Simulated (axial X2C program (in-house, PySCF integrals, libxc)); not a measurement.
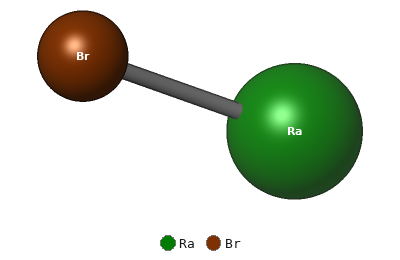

*The molecule at the reference distance of 2.946 Å.*

## Relativistic diatomic calculation for RaBr

- system: RaBr, single determinant with Ω = 3/2 (not the lowest found). The distance is the PBE0 minimum at charge 0.
- method: expectation values, HF and Kohn-Sham, two-component X2C with atomic mean-field Coulomb and Gaunt terms, Ra dyall-cv3z, Br dyall-cv3z (cores contracted) (axial X2C program (in-house, PySCF integrals, libxc))

### The input
```
{"zs": [88, 35], "q": 0, "bas": ["dyall-cv3z", "dyall-cv3z"], "r0": 3.15, "levels": ["PBE0", "HF", "PBE50", "LDA", "PBE"], "nst": 2}
```

The line is the task of a batch: nuclear charges, charge, bases, the levels to run, a first guess of the distance and further settings. This report covers the levels named above. The log is that of the reference distance, started from orbitals converged before.

Launched within a batch (the task file carries these settings):
```bash
python <driver script> task.json out
```

### Log
```
two-component X2C + atomic mean field  PBE0
basis functions 281  fitting functions 1514  grid points 5808
iter        total energy     max residual
   1     -27604.520342188     2.22e-06
   2     -27604.520342189     2.30e-06
converged
one-electron -38712.44740003  Coulomb 11122.32549434  exact exchange -133.06912154  xc functional -407.56244363  nuclear repulsion 553.24705011  atomic mean-field constant -27.01392145
```

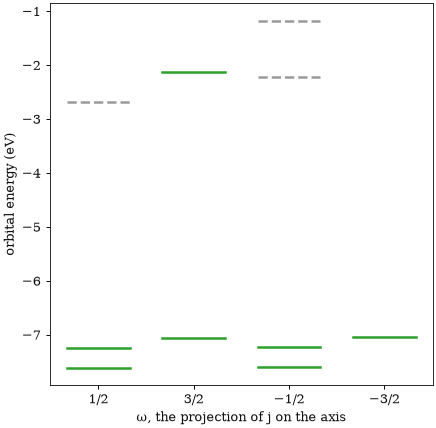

*Orbital energies (PBE0) near the frontier at 2.95 Å, filled (solid) and empty (dashed).*

The highest filled spinor (3/2; 55 % Ra d, 43 % Ra p) lies at −2.12 eV, the lowest empty one (1/2; 82 % Ra s, 11 % Ra p) at −2.68 eV.

### Outcome

| quantity | value |
| --- | --- |
| outcome | LDA not converged |
| hardware | 1 thread of Arm Neoverse N1, 16 GiB of memory available, shared host |
| wall time | 24 s |
| peak memory | 0.7 GiB |

### What went wrong

The SCF did not converge for LDA; the log shown is that of a level that did.
